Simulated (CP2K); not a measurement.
# Core excitations of fulvene, part 2 of 3

Wanted: line positions and strengths at the C K edge of fulvene.

CP2K 2026.2; core excitations of fulvene by linear-response TDDFT with core-valence separation.

So far. Step 2 (Geometry): The optimisation converged. Bond lengths (Å): C1–C2 1.349, C2–C3 1.472, C2–C6 1.473, C3–C4 1.361, C4–C5 1.474, C5–C6 1.361, C–H 1.086 to 1.090.

**4. GW2X correction, C K edge**

Level of this step: core excitations by linear-response TDDFT with core-valence separation, all-electron GAPW, PBEh(45%), GW2X correction of the core level (CP2K).

Changed: GW2X switched on. The orbitals of the earlier run with this functional and basis are copied in, so most of the SCF is skipped.

File run.inp:

```
&GLOBAL
  PROJECT mol
  RUN_TYPE ENERGY
  PRINT_LEVEL LOW
  PREFERRED_DIAG_LIBRARY SCALAPACK
&END GLOBAL
&FORCE_EVAL
  &DFT
    BASIS_SET_FILE_NAME EMSL_BASIS_SETS
    POTENTIAL_FILE_NAME POTENTIAL
    AUTO_BASIS RI_XAS MEDIUM
    CHARGE 0
    &MGRID
      CUTOFF 300
      REL_CUTOFF 50
      NGRIDS 5
    &END MGRID
    &QS
      METHOD GAPW
    &END QS
    &POISSON
      PERIODIC NONE
      PSOLVER WAVELET
    &END POISSON
    &SCF
      SCF_GUESS RESTART
      EPS_SCF 1.0E-07
      MAX_SCF 60
    &END SCF
    &XC
      &XC_FUNCTIONAL
        &HYB_GGA_XC_PBEH
          _BETA 0.45
        &END HYB_GGA_XC_PBEH
      &END XC_FUNCTIONAL
      &HF
        FRACTION 0.45
        &MEMORY
          MAX_MEMORY 6000
        &END MEMORY
      &END HF
    &END XC
    &XAS_TDP
      &DONOR_STATES
        DEFINE_EXCITED BY_INDEX
        ATOM_LIST 1 2 3 4
        STATE_TYPES 1s 1s 1s 1s
        N_SEARCH 6
        LOCALIZE
      &END DONOR_STATES
      TAMM_DANCOFF T
      N_EXCITED 30
      GRID C 150 200
      &KERNEL
        RI_REGION 3
        &XC_FUNCTIONAL
          &HYB_GGA_XC_PBEH
            _BETA 0.45
          &END HYB_GGA_XC_PBEH
        &END XC_FUNCTIONAL
        &EXACT_EXCHANGE
          FRACTION 0.45
        &END EXACT_EXCHANGE
      &END KERNEL
      &GW2X
      &END GW2X
    &END XAS_TDP
    &LOCALIZE
    &END LOCALIZE
  &END DFT
  &SUBSYS
    &CELL
      ABC 13 13 13
      PERIODIC NONE
    &END CELL
    &TOPOLOGY
      &CENTER_COORDINATES
      &END CENTER_COORDINATES
    &END TOPOLOGY
    &COORD
      C     1.964030   -0.037561    0.491749
      C     0.655208   -0.012713    0.163951
      C    -0.239834   -1.173286    0.024104
      C    -1.472386   -0.707707   -0.315529
      C    -1.421098    0.762807   -0.408422
      C    -0.157581    1.180749   -0.124882
      H     2.544277    0.882236    0.571048
      H     2.480007   -0.977619    0.688856
      H     0.062402   -2.205937    0.173986
      H    -2.362620   -1.306908   -0.494771
      H    -2.268311    1.395191   -0.665530
      H     0.215904    2.200748   -0.104559
    &END COORD
    &KIND C
      BASIS_SET aug-cc-pVDZ
      POTENTIAL ALL
    &END KIND
    &KIND H
      BASIS_SET aug-cc-pVDZ
      POTENTIAL ALL
    &END KIND
  &END SUBSYS
&END FORCE_EVAL
```

The run is started by

```sh
> OMP_NUM_THREADS=4 cp2k.psmp -i run.inp -o run.out
```

Numbers of over 12 decimals in the logs are rounded to 6 here.

The program printed:

```text
 [... SCF ...]
 Total energy:                                              -231.958985
 [...]
  # Start of calculations for donor state of type 1s for atom   2 of kind C
    The following localized MO(s) have been associated with the donor state(s)
    based on the overlap with the components of a minimal STO basis:
                                             Spin   MO index     overlap(sum)
                                                1          2          0.98444
    The next best overlap for spin 1 is 0.00000 for MO with index    1
    Mulliken population analysis retricted to the associated MO(s) yields:
                                                  Spin  MO index     charge
                                                     1         2      0.983
    - GW2X correction for donor MO with spin  1 and MO index    2:
                             iteration                convergence (eV)
                                     1                       11.461660
                                     2                        1.899178
                                     3                        0.021726
                                     4                        0.000003
      Final GW2X shift for this donor MO (eV):   5.722251
    Calculations done:
    First singlet XAS excitation energy (eV):                286.413554
    Ionization potentials for XPS (GW2X):                    292.138292
  # Start of calculations for donor state of type 1s for atom   3 of kind C
    The following localized MO(s) have been associated with the donor state(s)
    based on the overlap with the components of a minimal STO basis:
                                             Spin   MO index     overlap(sum)
                                                1          6          0.97254
    The next best overlap for spin 1 is 0.00000 for MO with index    1
    Mulliken population analysis retricted to the associated MO(s) yields:
                                                  Spin  MO index     charge
                                                     1         6      0.970
    - GW2X correction for donor MO with spin  1 and MO index    6:
                             iteration                convergence (eV)
[...]
Final GW2X shift for this donor MO (eV):   5.824244
    Calculations done:
    First singlet XAS excitation energy (eV):                286.145055
    Ionization potentials for XPS (GW2X):                    291.668799
  # Computing the RI 3-center Exchange integrals for batch    2(/   2) of 2 atoms of kind: C
  # Start of calculations for donor state of type 1s for atom   1 of kind C
    The following localized MO(s) have been associated with the donor state(s)
    based on the overlap with the components of a minimal STO basis:
                                             Spin   MO index     overlap(sum)
                                                1          1          0.98620
    The next best overlap for spin 1 is 0.00000 for MO with index    1
    Mulliken population analysis retricted to the associated MO(s) yields:
                                                  Spin  MO index     charge
                                                     1         1      0.985
    - GW2X correction for donor MO with spin  1 and MO index    1:
                             iteration                convergence (eV)
[...]
Final GW2X shift for this donor MO (eV):   5.709102
    Calculations done:
    First singlet XAS excitation energy (eV):                285.721278
    Ionization potentials for XPS (GW2X):                    292.235691
  # Start of calculations for donor state of type 1s for atom   4 of kind C
    The following localized MO(s) have been associated with the donor state(s)
    based on the overlap with the components of a minimal STO basis:
                                             Spin   MO index     overlap(sum)
                                                1          3          0.98044
    The next best overlap for spin 1 is 0.00000 for MO with index    1
    Mulliken population analysis retricted to the associated MO(s) yields:
                                                  Spin  MO index     charge
                                                     1         3      0.979
    - GW2X correction for donor MO with spin  1 and MO index    3:
                             iteration                convergence (eV)
[...]
3                        0.037312
                                     4                        0.000008
      Final GW2X shift for this donor MO (eV):   5.682101
    Calculations done:
    First singlet XAS excitation energy (eV):                286.284054
    Ionization potentials for XPS (GW2X):                    291.706870
  !===========================================================================!
  !     End of TDDFPT driven X-rays absorption spectroscopy calculations      !
  !===========================================================================!
 ENERGY| Total FORCE_EVAL ( QS ) energy [hartree]           -230.657143
```

Run time: 1.8 min. Hardware: 4 threads of AMD EPYC 7571, shared host; peak memory 2.3 GiB.

The closing ENERGY line (-230.657 Ha) differs from the SCF total energy (-231.959 Ha); it is printed after the GW2X step and isn't used here.

Against PBEh(45%) in aug-cc-pVDZ, the leading lines move by +5.71 eV (C1, to 285.72), +5.72 eV (C2, to 286.41), +5.82 eV (C3, to 286.14) and +5.68 eV (C4, to 286.28).

| atom | GW2X shift (eV) | core ionisation energy (eV) | leading line (eV) | term value (eV) |
| --- | --- | --- | --- | --- |
| C1 | 5.71 | 292.24 | 285.72 | 6.52 |
| C2 | 5.72 | 292.14 | 286.41 | 5.73 |
| C3 | 5.82 | 291.67 | 286.14 | 5.53 |
| C4 | 5.68 | 291.71 | 286.28 | 5.43 |

**5. Another functional, C K edge**

Changed: functional from PBEh(45%) to PBE0.

File run.inp:

```
&GLOBAL
  PROJECT mol
  RUN_TYPE ENERGY
  PRINT_LEVEL LOW
  PREFERRED_DIAG_LIBRARY SCALAPACK
&END GLOBAL
&FORCE_EVAL
  &DFT
    BASIS_SET_FILE_NAME EMSL_BASIS_SETS
    POTENTIAL_FILE_NAME POTENTIAL
    AUTO_BASIS RI_XAS MEDIUM
    CHARGE 0
    &MGRID
      CUTOFF 300
      REL_CUTOFF 50
      NGRIDS 5
    &END MGRID
    &QS
      METHOD GAPW
    &END QS
    &POISSON
      PERIODIC NONE
      PSOLVER WAVELET
    &END POISSON
    &SCF
      SCF_GUESS ATOMIC
      EPS_SCF 1.0E-07
      MAX_SCF 60
    &END SCF
    &XC
      &XC_FUNCTIONAL
        &HYB_GGA_XC_PBEH
        &END HYB_GGA_XC_PBEH
      &END XC_FUNCTIONAL
      &HF
        FRACTION 0.25
        &MEMORY
          MAX_MEMORY 6000
        &END MEMORY
      &END HF
    &END XC
    &XAS_TDP
      &DONOR_STATES
        DEFINE_EXCITED BY_INDEX
        ATOM_LIST 1 2 3 4
        STATE_TYPES 1s 1s 1s 1s
        N_SEARCH 6
        LOCALIZE
      &END DONOR_STATES
      TAMM_DANCOFF T
      N_EXCITED 30
      GRID C 150 200
      &KERNEL
        RI_REGION 3
        &XC_FUNCTIONAL
          &HYB_GGA_XC_PBEH
          &END HYB_GGA_XC_PBEH
        &END XC_FUNCTIONAL
        &EXACT_EXCHANGE
          FRACTION 0.25
        &END EXACT_EXCHANGE
      &END KERNEL
    &END XAS_TDP
    &LOCALIZE
    &END LOCALIZE
  &END DFT
  &SUBSYS
    &CELL
      ABC 13 13 13
      PERIODIC NONE
    &END CELL
    &TOPOLOGY
      &CENTER_COORDINATES
      &END CENTER_COORDINATES
    &END TOPOLOGY
    &COORD
      C     1.964030   -0.037561    0.491749
      C     0.655208   -0.012713    0.163951
      C    -0.239834   -1.173286    0.024104
      C    -1.472386   -0.707707   -0.315529
      C    -1.421098    0.762807   -0.408422
      C    -0.157581    1.180749   -0.124882
      H     2.544277    0.882236    0.571048
      H     2.480007   -0.977619    0.688856
      H     0.062402   -2.205937    0.173986
      H    -2.362620   -1.306908   -0.494771
      H    -2.268311    1.395191   -0.665530
      H     0.215904    2.200748   -0.104559
    &END COORD
    &KIND C
      BASIS_SET aug-cc-pVDZ
      POTENTIAL ALL
    &END KIND
    &KIND H
      BASIS_SET aug-cc-pVDZ
      POTENTIAL ALL
    &END KIND
  &END SUBSYS
&END FORCE_EVAL
```

The program printed:

```text
 [... SCF ...]
 Total energy:                                              -231.933970
 [...]
  # Start of calculations for donor state of type 1s for atom   2 of kind C
    The following localized MO(s) have been associated with the donor state(s)
    based on the overlap with the components of a minimal STO basis:
                                             Spin   MO index     overlap(sum)
                                                1          2          0.98100
[...]
Mulliken population analysis retricted to the associated MO(s) yields:
                                                  Spin  MO index     charge
                                                     1         3      0.975
    Calculations done:
    First singlet XAS excitation energy (eV):                274.602616
  !===========================================================================!
  !     End of TDDFPT driven X-rays absorption spectroscopy calculations      !
  !===========================================================================!
 ENERGY| Total FORCE_EVAL ( QS ) energy [hartree]           -231.933970
```

Run time: 3.5 min. Hardware: 4 threads; peak memory 2.2 GiB.

Against PBEh(45%) in aug-cc-pVDZ, the leading lines move by -5.54 eV (C1, to 274.47), -5.94 eV (C2, to 274.75), -6.02 eV (C3, to 274.30) and -6.00 eV (C4, to 274.60); the strength of C1's goes from 0.0515 to 0.0401. The next line of C1 over the strength cut lies 3.61 eV higher, against 4.57.

**6. GW2X on another functional, C K edge**

Changed: functional from PBEh(45%) to PBE0 and GW2X switched on. The orbitals of the earlier run with this functional and basis are copied in, so most of the SCF is skipped.

File run.inp:

```
&GLOBAL
  PROJECT mol
  RUN_TYPE ENERGY
  PRINT_LEVEL LOW
  PREFERRED_DIAG_LIBRARY SCALAPACK
&END GLOBAL
&FORCE_EVAL
  &DFT
    BASIS_SET_FILE_NAME EMSL_BASIS_SETS
    POTENTIAL_FILE_NAME POTENTIAL
    AUTO_BASIS RI_XAS MEDIUM
    CHARGE 0
    &MGRID
      CUTOFF 300
      REL_CUTOFF 50
      NGRIDS 5
    &END MGRID
    &QS
      METHOD GAPW
    &END QS
    &POISSON
      PERIODIC NONE
      PSOLVER WAVELET
    &END POISSON
    &SCF
      SCF_GUESS RESTART
      EPS_SCF 1.0E-07
      MAX_SCF 60
    &END SCF
    &XC
      &XC_FUNCTIONAL
        &HYB_GGA_XC_PBEH
        &END HYB_GGA_XC_PBEH
      &END XC_FUNCTIONAL
      &HF
        FRACTION 0.25
        &MEMORY
          MAX_MEMORY 6000
        &END MEMORY
      &END HF
    &END XC
    &XAS_TDP
      &DONOR_STATES
        DEFINE_EXCITED BY_INDEX
        ATOM_LIST 1 2 3 4
        STATE_TYPES 1s 1s 1s 1s
        N_SEARCH 6
        LOCALIZE
      &END DONOR_STATES
      TAMM_DANCOFF T
      N_EXCITED 30
      GRID C 150 200
      &KERNEL
        RI_REGION 3
        &XC_FUNCTIONAL
          &HYB_GGA_XC_PBEH
          &END HYB_GGA_XC_PBEH
        &END XC_FUNCTIONAL
        &EXACT_EXCHANGE
          FRACTION 0.25
        &END EXACT_EXCHANGE
      &END KERNEL
      &GW2X
      &END GW2X
    &END XAS_TDP
    &LOCALIZE
    &END LOCALIZE
  &END DFT
  &SUBSYS
    &CELL
      ABC 13 13 13
      PERIODIC NONE
    &END CELL
    &TOPOLOGY
      &CENTER_COORDINATES
      &END CENTER_COORDINATES
    &END TOPOLOGY
    &COORD
      C     1.964030   -0.037561    0.491749
      C     0.655208   -0.012713    0.163951
      C    -0.239834   -1.173286    0.024104
      C    -1.472386   -0.707707   -0.315529
      C    -1.421098    0.762807   -0.408422
      C    -0.157581    1.180749   -0.124882
      H     2.544277    0.882236    0.571048
      H     2.480007   -0.977619    0.688856
      H     0.062402   -2.205937    0.173986
      H    -2.362620   -1.306908   -0.494771
      H    -2.268311    1.395191   -0.665530
      H     0.215904    2.200748   -0.104559
    &END COORD
    &KIND C
      BASIS_SET aug-cc-pVDZ
      POTENTIAL ALL
    &END KIND
    &KIND H
      BASIS_SET aug-cc-pVDZ
      POTENTIAL ALL
    &END KIND
  &END SUBSYS
&END FORCE_EVAL
```

The program printed:

```text
 [... SCF ...]
 Total energy:                                              -231.933970
 [...]
  # Start of calculations for donor state of type 1s for atom   2 of kind C
    The following localized MO(s) have been associated with the donor state(s)
    based on the overlap with the components of a minimal STO basis:
                                             Spin   MO index     overlap(sum)
                                                1          2          0.98100
[...]
4                        0.000009
      Final GW2X shift for this donor MO (eV):  12.904936
    Calculations done:
    First singlet XAS excitation energy (eV):                287.507553
    Ionization potentials for XPS (GW2X):                    291.534043
  !===========================================================================!
  !     End of TDDFPT driven X-rays absorption spectroscopy calculations      !
  !===========================================================================!
 ENERGY| Total FORCE_EVAL ( QS ) energy [hartree]           -230.645562
```

The job ended after 1.7 min (4 threads; peak memory 2.3 GiB; 4.5 min of CPU time).

The closing ENERGY line (-230.646 Ha) differs from the SCF total energy (-231.934 Ha); it is printed after the GW2X step and isn't used here.

Against PBEh(45%) in aug-cc-pVDZ, the leading lines move by +7.33 eV (C1, to 287.34), +7.03 eV (C2, to 287.72), +7.09 eV (C3, to 287.41) and +6.91 eV (C4, to 287.51). The next line of C1 over the strength cut lies 3.61 eV higher, against 4.57.

| atom | GW2X shift (eV) | core ionisation energy (eV) | leading line (eV) | term value (eV) |
| --- | --- | --- | --- | --- |
| C1 | 12.87 | 292.00 | 287.34 | 4.66 |
| C2 | 12.97 | 292.02 | 287.72 | 4.30 |
| C3 | 13.11 | 291.55 | 287.41 | 4.14 |
| C4 | 12.90 | 291.53 | 287.51 | 4.02 |

**7. Another basis, C K edge**

Changed: basis from aug-cc-pVDZ to 6-31G*.

File run.inp:

```
&GLOBAL
  PROJECT mol
  RUN_TYPE ENERGY
  PRINT_LEVEL LOW
  PREFERRED_DIAG_LIBRARY SCALAPACK
&END GLOBAL
&FORCE_EVAL
  &DFT
    BASIS_SET_FILE_NAME EMSL_BASIS_SETS
    POTENTIAL_FILE_NAME POTENTIAL
    AUTO_BASIS RI_XAS MEDIUM
    CHARGE 0
    &MGRID
      CUTOFF 300
      REL_CUTOFF 50
      NGRIDS 5
    &END MGRID
    &QS
      METHOD GAPW
    &END QS
    &POISSON
      PERIODIC NONE
      PSOLVER WAVELET
    &END POISSON
    &SCF
      SCF_GUESS ATOMIC
      EPS_SCF 1.0E-07
      MAX_SCF 60
    &END SCF
    &XC
      &XC_FUNCTIONAL
        &HYB_GGA_XC_PBEH
          _BETA 0.45
        &END HYB_GGA_XC_PBEH
      &END XC_FUNCTIONAL
      &HF
        FRACTION 0.45
        &MEMORY
          MAX_MEMORY 6000
        &END MEMORY
      &END HF
    &END XC
    &XAS_TDP
      &DONOR_STATES
        DEFINE_EXCITED BY_INDEX
        ATOM_LIST 1 2 3 4
        STATE_TYPES 1s 1s 1s 1s
        N_SEARCH 6
        LOCALIZE
      &END DONOR_STATES
      TAMM_DANCOFF T
      N_EXCITED 30
      GRID C 150 200
      &KERNEL
        RI_REGION 3
        &XC_FUNCTIONAL
          &HYB_GGA_XC_PBEH
            _BETA 0.45
          &END HYB_GGA_XC_PBEH
        &END XC_FUNCTIONAL
        &EXACT_EXCHANGE
          FRACTION 0.45
        &END EXACT_EXCHANGE
      &END KERNEL
    &END XAS_TDP
    &LOCALIZE
    &END LOCALIZE
  &END DFT
  &SUBSYS
    &CELL
      ABC 13 13 13
      PERIODIC NONE
    &END CELL
    &TOPOLOGY
      &CENTER_COORDINATES
      &END CENTER_COORDINATES
    &END TOPOLOGY
    &COORD
      C     1.964030   -0.037561    0.491749
      C     0.655208   -0.012713    0.163951
      C    -0.239834   -1.173286    0.024104
      C    -1.472386   -0.707707   -0.315529
      C    -1.421098    0.762807   -0.408422
      C    -0.157581    1.180749   -0.124882
      H     2.544277    0.882236    0.571048
      H     2.480007   -0.977619    0.688856
      H     0.062402   -2.205937    0.173986
      H    -2.362620   -1.306908   -0.494771
      H    -2.268311    1.395191   -0.665530
      H     0.215904    2.200748   -0.104559
    &END COORD
    &KIND C
      BASIS_SET 6-31G*
      POTENTIAL ALL
    &END KIND
    &KIND H
      BASIS_SET 6-31G*
      POTENTIAL ALL
    &END KIND
  &END SUBSYS
&END FORCE_EVAL
```

The program printed:

```text
 [... SCF ...]
 Total energy:                                              -231.926268
 [...]
  # Start of calculations for donor state of type 1s for atom   2 of kind C
    The following localized MO(s) have been associated with the donor state(s)
    based on the overlap with the components of a minimal STO basis:
                                             Spin   MO index     overlap(sum)
                                                1          2          0.99786
[...]
Mulliken population analysis retricted to the associated MO(s) yields:
                                                  Spin  MO index     charge
                                                     1         3      0.998
    Calculations done:
    First singlet XAS excitation energy (eV):                280.585866
  !===========================================================================!
  !     End of TDDFPT driven X-rays absorption spectroscopy calculations      !
  !===========================================================================!
 ENERGY| Total FORCE_EVAL ( QS ) energy [hartree]           -231.926268
```

Wall time 2.3 min (4 threads); peak memory 1.4 GiB.

Against PBEh(45%) in aug-cc-pVDZ, the leading lines move by -0.04 eV (C1, to 279.97), -0.01 eV (C2, to 280.68), +0.02 eV (C3, to 280.34) and -0.01 eV (C4, to 280.59). The next line of C1 over the strength cut lies 6.09 eV higher, against 4.57.

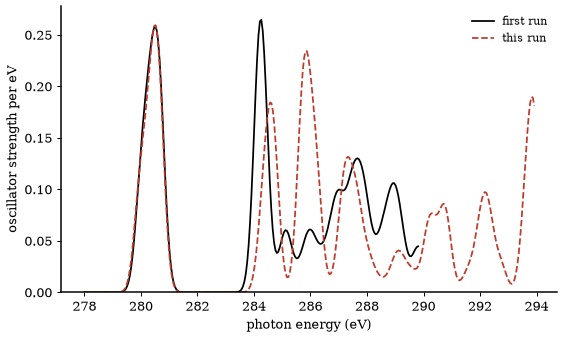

This run beside the first.

(Continued in part 3 of 3.)

[Banner, clock and machine lines of the logs are left out without a mark of their own.]

[Logs are printed without paths, hosts, clocks, repeated set-up lines and the standing remarks that a program may print on its own settings, such as how far it seeks lower states.]

[Hosts, paths, dates, database ids (printed as entryN), source tags and the programs' standing remarks are cut or masked in the printed files.]
